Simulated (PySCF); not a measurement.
Run report: ZnNH3, single-point calculation

ZnNH3, SMILES [NH2][ZnH], computed with CASSCF/6-31G*, RHF (PySCF 2.14.0).

The geometry comes from this level: PBE0-D4/def2-TZVP.

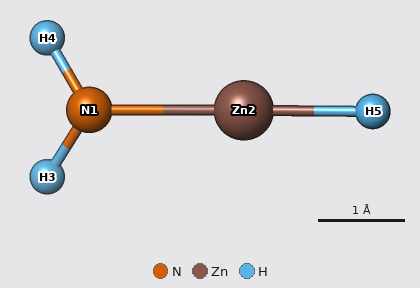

The structure (ball-and-stick view, seen on its broad side; atoms are numbered from 1 in the order of the input). Sticks mark near contacts. Bond lengths as drawn: H–N 1.01 Å, H–Zn 1.52 Å and N–Zn 1.82 Å.

**Input (job.py)**
```python
# [NH2][ZnH]
import numpy
from pyscf import gto, scf, mp, mcscf

mol = gto.M(
    atom='''
N   -0.144000  -0.833800  -0.065600
Zn   0.344900   0.915600  -0.097400
H   -1.046100  -1.111100  -0.422600
H    0.073200  -1.402700   0.739000
H    0.822000   2.358500  -0.194900
''',
    basis='6-31g*',
    charge=0,
    spin=0,
    verbose=3,
    max_memory=1860,
)

mf = mol.RHF()
mf.conv_tol = 1e-10
mf.kernel()
if not mf.converged:
    mf = mf.newton().run(mf.mo_coeff, mf.mo_occ)

pt = mp.MP2(scf.addons.convert_to_uhf(mf)).run()
noons, natorbs = mcscf.addons.make_natural_orbitals(pt)
print('natural occupations', numpy.round(noons[:40], 4))
cas = mcscf.CASSCF(mf, 4, 4)
cas.fix_spin_(ss=0.0)
cas.natorb = True
cas.kernel(natorbs)
energy = cas.e_tot
print('E = %.10f Eh' % energy)
```

Hardware: 1 thread of Arm Neoverse V1, 24 GiB of memory available, shared host.

Launch command:
```bash
OMP_NUM_THREADS=1 python job.py
```

**Log**
```
converged SCF energy = -1833.66028115229
E(UMP2) = -1834.1374098616  E_corr = -0.477128709309276
E(SCS-UMP2) = -1834.10435974211  E_corr = -0.444078589821841
natural occupations [2.0000e+00 2.0000e+00 2.0000e+00 2.0000e+00 2.0000e+00 1.9999e+00
 1.9994e+00 1.9984e+00 1.9984e+00 1.9983e+00 1.9848e+00 1.9848e+00
 1.9846e+00 1.9842e+00 1.9838e+00 1.9809e+00 1.9796e+00 1.9685e+00
 1.9646e+00 1.9618e+00 3.2400e-02 2.4900e-02 2.1800e-02 1.7400e-02
 1.4100e-02 1.3400e-02 1.2700e-02 1.2600e-02 1.2600e-02 8.4000e-03
 7.3000e-03 6.6000e-03 5.6000e-03 5.4000e-03 4.9000e-03 3.7000e-03
 3.5000e-03 3.3000e-03 1.6000e-03 1.6000e-03]
CASSCF energy = -1833.70223369756
CASCI E = -1833.70223369756  E(CI) = -5.12235053359359  S^2 = 0.0000000
E = -1833.7022336976 Eh
```

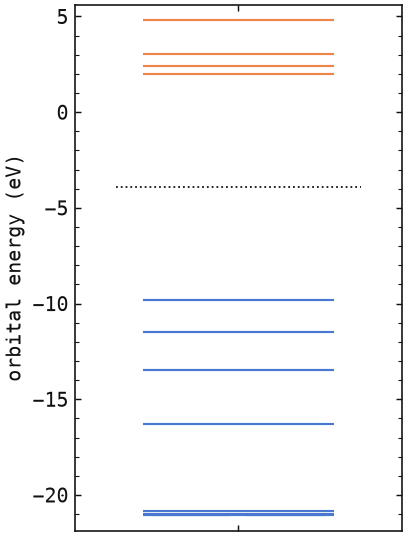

Orbital energies near the frontier (SCF reference); the dotted line parts filled from empty levels, and levels within 0.02 eV of each other stand side by side. Highest filled −9.82 eV, lowest empty 2.02 eV, 11.84 eV apart.

**Results in brief**

| quantity | value |
| --- | --- |
| outcome | converged |
| total energy | −1833.702234 hartree |
| SCF energy | −1833.660281 hartree |
| CASSCF energy | −1833.702234 hartree |
| correlation energy | −0.041953 hartree |
| basis functions | 54 |
| HOMO of the SCF reference | −9.82 eV |
| LUMO of the SCF reference | 2.01 eV |
| wall time | 6.9 s |
| peak memory | 0.16 GiB |
